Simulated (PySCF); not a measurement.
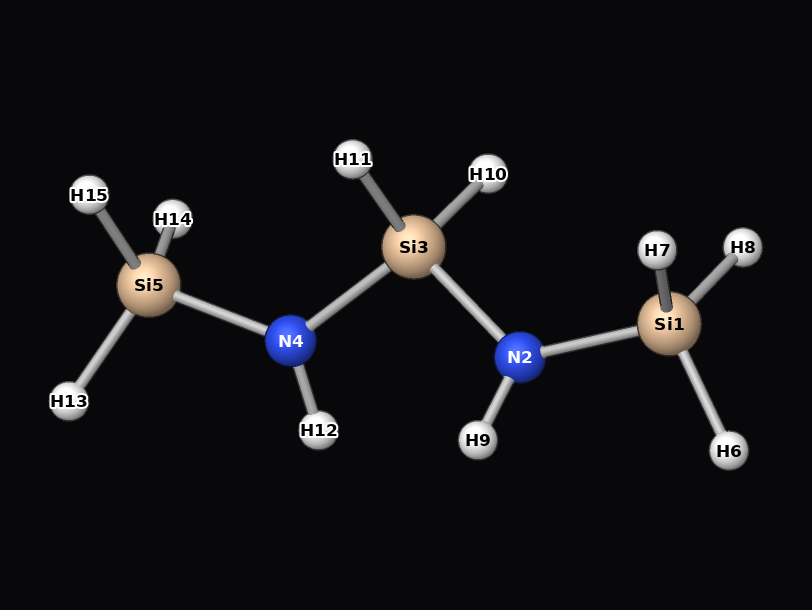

The questions are on isotropic NMR shieldings of the H atoms. Computed geometry: GFN2-xTB optimisation. No frequency run is at hand to confirm it as a minimum. Properties computed with GIAO PBE0/pcSseg-1 NMR shielding, non-relativistic, gas phase (PySCF 2.14.0).

Give the isotropic NMR shieldings of the H atoms atom by atom.

| atom | σ (ppm) |
| --- | --- |
| H6 | 26.99 |
| H7 | 26.93 |
| H8 | 27.01 |
| H9 | 32.24 |
| H10 | 26.54 |
| H11 | 26.53 |
| H12 | 32.24 |
| H13 | 26.99 |
| H14 | 26.93 |
| H15 | 27.01 |

The geometry is semi-empirical. Around Si such bond lengths and angles can be off by a tenth of an ångström or more and by several degrees, and values that hang on the shape move with them.

A run of the PBE0/pcSseg-1 NMR shielding calculation behind this (15 atoms in its input) took 16 s of wall time on one thread of Arm Neoverse V1, with a peak memory of 0.8 GiB. The host was shared with other jobs, which can slow a run.
